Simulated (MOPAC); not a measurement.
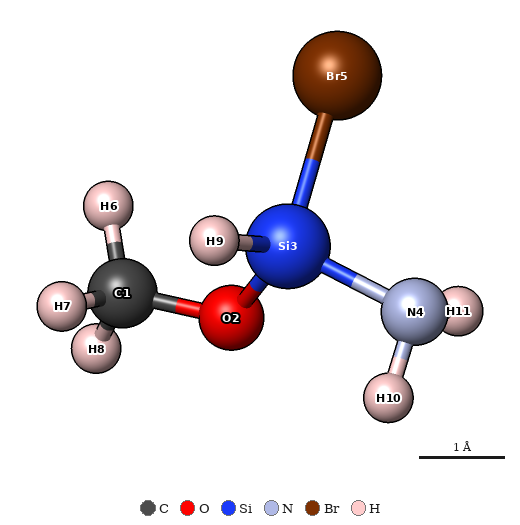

Figure 1. The starting structure (ball-and-stick view, seen at a tilt; atoms are numbered from 1 in the order of the input). Bond lengths as drawn: Br–Si 2.21 Å, C–H 1.09 to 1.13 Å, C–O 1.36 Å, H–N 0.96 to 1.07 Å, H–Si 1.51 Å, N–Si 1.72 Å and O–Si 1.62 Å.

# Run report: CH$_{6}$BrNOSi (charge −1), geometry relaxation (part 1 of 2)

CH$_{6}$BrNOSi, charge −1, multiplicity 2, computed with PM6-D3H4, unrestricted, dispersion D3H4, COSMO solvent acetone (MOPAC 23.2.5).

The geometry: force field.

Input (run.py):
```python
from ase.calculators.mopac import MOPAC
from ase.optimize import BFGS
from ase.io import read

molecule = read("mol.xyz")
pm = MOPAC(label="job", method="PM6-D3H4", task="1SCF GRADIENTS ITRY=70 EPS=20.5 SHIFT=300 AUX(PRECISION=9) THREADS=1 UHF DOUBLET", charge=-1)
molecule.calc = pm
opt = BFGS(molecule, trajectory="opt.traj")
done = opt.run(fmax=0.05, steps=80)
print("converged:", done)
e = molecule.get_potential_energy()
print(f"heat of formation: {e:.6f} eV")
print("dipole (e A):", molecule.get_dipole_moment().round(4))
print("final positions (A):")
for atom in molecule:
    print(f"{atom.symbol:2s} {atom.x:11.6f} {atom.y:11.6f} {atom.z:11.6f}")
```

File mol.xyz:
```
11

C     -1.381500     1.030300    -0.185000
O     -0.477600     0.102300    -0.593700
Si     0.670400    -0.331000     0.469800
N      1.466300    -1.697800    -0.217100
Br     2.247900     1.216100     0.573300
H     -0.958300     2.058900     0.005600
H     -1.973200     0.742400     0.681400
H     -2.095900     1.231100    -1.029600
H      0.126200    -0.660000     1.837400
H      0.634100    -2.328100    -0.451400
H      1.807000    -1.421300    -1.070100
```

Command:
```bash
export ASE_MOPAC_COMMAND="mopac PREFIX.mop > /dev/null 2>&1"
python run.py
```

Log:
```
Step          Energy          fmax
BFGS:    0        -6.504435        4.421486
BFGS:    1        -6.987398        2.323736
BFGS:    2        -7.181026        1.158674
BFGS:    3        -7.272618        1.068783
BFGS:    4        -7.385184        0.859411
BFGS:    5        -7.447759        0.783176
BFGS:    6        -7.519847        0.741996
BFGS:    7        -7.567709        0.680803
BFGS:    8        -7.627047        0.588503
BFGS:    9        -7.653338        0.624340
BFGS:   10        -7.707302        0.737795
BFGS:   11        -7.771349        1.040769
BFGS:   12        -7.845044        1.060494
BFGS:   13        -7.910830        0.841218
BFGS:   14        -7.979570        0.799434
BFGS:   15        -8.069443        0.961053
BFGS:   16        -8.123172        1.015027
BFGS:   17        -8.174395        0.405612
BFGS:   18        -8.185495        0.544625
BFGS:   19        -8.195002        0.215110
BFGS:   20        -8.198494        0.202353
BFGS:   21        -8.205677        0.301757
BFGS:   22        -8.209648        0.218255
BFGS:   23        -8.212274        0.162364
BFGS:   24        -8.214235        0.135864
BFGS:   25        -8.217269        0.172593
BFGS:   26        -8.217869        0.172782
BFGS:   27        -8.220018        0.142479
BFGS:   28        -8.222041        0.133940
BFGS:   29        -8.224884        0.207648
BFGS:   30        -8.236327        0.255730
BFGS:   31        -8.237466        0.159559
BFGS:   32        -8.237165        0.160278
BFGS:   33        -8.236549        0.184073
BFGS:   34        -8.237267        0.239256
BFGS:   35        -8.243481        0.188527
BFGS:   36        -8.248030        0.127827
BFGS:   37        -8.249761        0.157467
BFGS:   38        -8.245899        0.193802
BFGS:   39        -8.245689        0.159288
BFGS:   40        -8.248162        0.126249
BFGS:   41        -8.246577        0.124132
BFGS:   42        -8.246081        0.142227
BFGS:   43        -8.248187        0.130426
BFGS:   44        -8.248343        0.187854
BFGS:   45        -8.247725        0.084316
BFGS:   46        -8.248194        0.077841
BFGS:   47        -8.248813        0.062290
BFGS:   48        -8.249444        0.064737
BFGS:   49        -8.249561        0.053956
BFGS:   50        -8.248635        0.061901
BFGS:   51        -8.249512        0.045591
converged: True
heat of formation: -8.249512 eV
dipole (e A): [-0.5942  0.1199 -0.8954]
final positions (A):
C    -1.578653    1.302606   -0.160409
O    -0.542750    0.512147    0.370040
Si    0.666640   -0.431983    0.684613
N     1.369648   -1.571891   -0.397482
Br    2.479080    1.006308    0.344664
H    -1.220604    2.357016   -0.123867
H    -2.470416    1.138473    0.488021
H    -1.754952    0.956947   -1.203977
H     0.003730   -1.393973    1.572672
H     1.008238   -2.532477   -0.470093
H     2.105440   -1.400273   -1.083581
```

Trajectory as extended XYZ (Å, eV, eV/Å), 20 of the 52 frames kept, from step=0 to step=51:
```
11
Properties=species:S:1:pos:R:3:forces:R:3 step=0 energy=-6.50443
C    -1.3815    1.0303   -0.1850   -2.8213   3.3904  -0.3089
O    -0.4776    0.1023   -0.5937    0.5649  -0.9042  -1.4579
Si    0.6704   -0.3310    0.4698    0.8210  -0.2635   3.7061
N     1.4663   -1.6978   -0.2171   -1.5238  -0.4974   0.5014
Br    2.2479    1.2161    0.5733    0.1432  -0.1125  -0.2731
H    -0.9583    2.0589    0.0056    0.6018  -0.1953   0.1376
H    -1.9732    0.7424    0.6814   -0.2504  -0.6130   0.7605
H    -2.0959    1.2311   -1.0296   -0.0280  -0.4542  -0.3594
H     0.1262   -0.6600    1.8374    0.2608   0.0340  -1.0959
H     0.6341   -2.3281   -0.4514    0.3706  -0.6111   0.5594
H     1.8070   -1.4213   -1.0701    1.8613   0.2268  -2.1697
11
Properties=species:S:1:pos:R:3:forces:R:3 step=3 energy=-7.27262
C    -1.4517    1.1111   -0.1973    0.1700  -0.3774   0.0567
O    -0.4905    0.1089   -0.6179   -0.1137   0.4875   0.8745
Si    0.7098   -0.2879    0.6002    0.2977   0.4484  -0.7234
N     1.4112   -1.7051   -0.2314   -0.2002   0.7845  -0.3913
Br    2.2628    1.2103    0.5526    0.4366   0.1464  -0.2812
H    -0.9228    2.0638    0.0150    0.0990   0.0643   0.0338
H    -1.9835    0.7184    0.7094   -0.0236   0.1071  -0.1692
H    -2.1154    1.2129   -1.0661   -0.2692  -0.0217  -0.2504
H     0.1135   -0.6891    1.8158   -0.6345  -0.7622   0.3984
H     0.6519   -2.3742   -0.4289    0.2218  -0.4855   0.0043
H     1.8800   -1.4262   -1.1310    0.0161  -0.3915   0.4478
11
Properties=species:S:1:pos:R:3:forces:R:3 step=5 energy=-7.44776
C    -1.4696    1.1213   -0.1991   -0.0775   0.1487   0.0317
O    -0.5026    0.1446   -0.5701    0.3805   0.0160   0.4973
Si    0.7402   -0.2445    0.6128   -0.4123  -0.6085  -0.2703
N     1.3728   -1.6588   -0.2638   -0.2141   0.3144  -0.0218
Br    2.3008    1.2188    0.5239    0.4823   0.2479  -0.2396
H    -0.9040    2.0700    0.0208   -0.4047  -0.0706  -0.0784
H    -1.9911    0.7169    0.7096   -0.1825   0.3010  -0.2109
H    -2.1402    1.2040   -1.0959    0.1431   0.0393   0.3222
H     0.0683   -0.7513    1.8271   -0.0927  -0.2598  -0.3950
H     0.6781   -2.4231   -0.4179    0.4640   0.1478   0.0559
H     1.9125   -1.4551   -1.1269   -0.0861  -0.2760   0.3087
11
Properties=species:S:1:pos:R:3:forces:R:3 step=8 energy=-7.62705
C    -1.4953    1.1477   -0.1949   -0.0293   0.0916   0.1431
O    -0.4843    0.1956   -0.4695   -0.0854   0.1473  -0.1633
Si    0.7325   -0.2637    0.6242    0.1394  -0.1411   0.3493
N     1.3123   -1.5956   -0.3074    0.3535  -0.4705  -0.0016
Br    2.3953    1.2493    0.4569   -0.1328  -0.2396  -0.1726
H    -0.9393    2.0842    0.0181   -0.3302   0.4334  -0.0048
H    -2.0347    0.7558    0.6916   -0.3872   0.1975   0.1523
H    -2.1480    1.1984   -1.0926    0.1067  -0.0015  -0.0269
H     0.0119   -0.8525    1.7764    0.0736  -0.0736  -0.3973
H     0.7625   -2.4598   -0.3927   -0.0352  -0.0565   0.1846
H     1.9525   -1.5164   -1.0895    0.3269   0.1129  -0.0628
11
Properties=species:S:1:pos:R:3:forces:R:3 step=11 energy=-7.77135
C    -1.5301    1.1956   -0.1621   -0.0254   0.0129   0.0649
O    -0.4683    0.2804   -0.3674   -0.0957   0.3196   0.3885
Si    0.7460   -0.3187    0.6582    0.2051   0.3591  -0.9551
N     1.3157   -1.6005   -0.3465    0.5336  -0.0963   0.1898
Br    2.4760    1.2362    0.3485   -0.4170  -0.4710  -0.0060
H    -1.0504    2.1790    0.0144   -0.1239   0.2272   0.1106
H    -2.1528    0.8426    0.6940    0.0950   0.0572   0.0563
H    -2.1329    1.1923   -1.0894    0.0064  -0.0677  -0.2573
H    -0.0441   -0.9880    1.6534   -0.1591  -0.2482   0.3305
H     0.8552   -2.5097   -0.3323   -0.1269  -0.2150   0.0197
H     2.0510   -1.5663   -1.0503    0.1079   0.1223   0.0582
11
Properties=species:S:1:pos:R:3:forces:R:3 step=13 energy=-7.91083
C    -1.5633    1.2443   -0.1272   -0.2656   0.2757  -0.2475
O    -0.4600    0.3730   -0.2647   -0.0796   0.3814   0.6935
Si    0.7636   -0.3558    0.6224   -0.4241   0.1923  -0.7006
N     1.3803   -1.6398   -0.3521    0.1328   0.2106   0.4112
Br    2.4974    1.1766    0.2575   -0.2838  -0.3825   0.0556
H    -1.1714    2.2864    0.0186    0.0263  -0.2844   0.1232
H    -2.2534    0.9277    0.7045    0.5158  -0.0753  -0.1185
H    -2.1076    1.1834   -1.0975    0.0177  -0.0900  -0.1041
H    -0.0863   -1.1069    1.5545    0.1642   0.0176   0.1331
H     0.9197   -2.5565   -0.2776    0.1905  -0.0838  -0.2352
H     2.1463   -1.5895   -1.0178    0.0058  -0.1615  -0.0106
11
Properties=species:S:1:pos:R:3:forces:R:3 step=16 energy=-8.12317
C    -1.6476    1.3542   -0.1125    0.2303  -0.0512  -0.0414
O    -0.4660    0.5820    0.0100   -0.2248  -0.0148   0.3044
Si    0.7054   -0.3928    0.4702   -0.9158  -0.0285   0.4369
N     1.5111   -1.6912   -0.3008   -0.2891  -0.2286  -0.1407
Br    2.4867    1.0205    0.1234    0.2678   0.0703   0.0206
H    -1.3598    2.4221    0.0416    0.1456  -0.0727  -0.1602
H    -2.3390    1.0487    0.7060    0.0036  -0.2103  -0.0532
H    -2.0649    1.1579   -1.1275    0.0735  -0.0009   0.1056
H    -0.1107   -1.2748    1.4059    0.4170   0.4726  -0.4196
H     1.0568   -2.6323   -0.2328    0.4611   0.2391  -0.2095
H     2.2933   -1.6512   -0.9629   -0.1694  -0.1751   0.1572
11
Properties=species:S:1:pos:R:3:forces:R:3 step=19 energy=-8.19500
C    -1.6461    1.3565   -0.1150   -0.0058   0.0152   0.0710
O    -0.4745    0.5896    0.0514   -0.1561  -0.0865   0.1201
Si    0.6663   -0.3953    0.4781    0.0781   0.1211  -0.0510
N     1.4841   -1.6804   -0.3126   -0.0425  -0.0665  -0.1065
Br    2.5133    1.0265    0.1180    0.0181  -0.1038   0.0346
H    -1.3512    2.4188    0.0330    0.0823   0.0667  -0.1321
H    -2.3396    1.0398    0.6983   -0.1065  -0.0877  -0.0272
H    -2.0643    1.1550   -1.1272    0.1405  -0.0339   0.0494
H    -0.1008   -1.2671    1.3879    0.0120   0.0810  -0.0070
H     1.0920   -2.6312   -0.2442    0.0269  -0.0735  -0.0235
H     2.2862   -1.6692   -0.9469   -0.0471   0.1679   0.0721
11
Properties=species:S:1:pos:R:3:forces:R:3 step=21 energy=-8.20568
C    -1.6508    1.3633   -0.1070   -0.0351   0.0173   0.0141
O    -0.4888    0.5895    0.0790    0.0395  -0.0686   0.1009
Si    0.6650   -0.3899    0.4754    0.1197  -0.0506  -0.1957
N     1.4771   -1.6864   -0.3238   -0.1639   0.2278   0.1109
Br    2.5217    1.0133    0.1143   -0.0111  -0.0877   0.0253
H    -1.3491    2.4323    0.0196   -0.0005  -0.1170  -0.0528
H    -2.3565    1.0350    0.6956   -0.0534   0.0677  -0.0749
H    -2.0506    1.1502   -1.1257    0.0995  -0.0083   0.0605
H    -0.0978   -1.2637    1.3755   -0.0305   0.0035   0.0919
H     1.1074   -2.6409   -0.2461   -0.0316  -0.1165  -0.0283
H     2.2879   -1.6598   -0.9362    0.0675   0.1323  -0.0520
11
Properties=species:S:1:pos:R:3:forces:R:3 step=24 energy=-8.21424
C    -1.6534    1.3653   -0.1004    0.0311  -0.0589  -0.0230
O    -0.4982    0.5852    0.1096    0.0343   0.0394   0.0140
Si    0.6638   -0.3877    0.4597   -0.0811  -0.0123   0.0958
N     1.4660   -1.6834   -0.3285    0.0421  -0.0517  -0.0683
Br    2.5247    0.9934    0.1166    0.0201  -0.0182   0.0093
H    -1.3462    2.4319    0.0055   -0.0050  -0.0563   0.0429
H    -2.3736    1.0376    0.6870   -0.0641   0.1181  -0.0203
H    -2.0304    1.1447   -1.1215    0.0195  -0.0424  -0.0602
H    -0.0930   -1.2544    1.3754    0.0024  -0.0103   0.0783
H     1.1167   -2.6514   -0.2530    0.0047   0.0444  -0.0375
H     2.2889   -1.6382   -0.9300   -0.0041   0.0483  -0.0311
11
Properties=species:S:1:pos:R:3:forces:R:3 step=27 energy=-8.22002
C    -1.6514    1.3570   -0.1007   -0.0456   0.0471  -0.0726
O    -0.4968    0.5856    0.1320   -0.1003  -0.0132   0.0303
Si    0.6567   -0.3941    0.4662    0.0359  -0.0228   0.1360
N     1.4579   -1.6791   -0.3420    0.0583  -0.0332  -0.0194
Br    2.5341    0.9795    0.1196   -0.0061  -0.0096   0.0152
H    -1.3446    2.4187    0.0032    0.0418   0.1201   0.0221
H    -2.3984    1.0635    0.6747    0.0225  -0.0261  -0.0086
H    -2.0115    1.1324   -1.1273    0.0194  -0.0739  -0.0546
H    -0.0934   -1.2542    1.3933    0.0183  -0.0424   0.0382
H     1.1232   -2.6525   -0.2649    0.0304   0.0729  -0.0738
H     2.2896   -1.6139   -0.9336   -0.0745  -0.0187  -0.0130
```

Cost: the MOPAC run behind this (11 atoms in its input) took 6.9 s of wall time on one thread of Arm Neoverse N1. The host was shared with other jobs, which can slow a run.
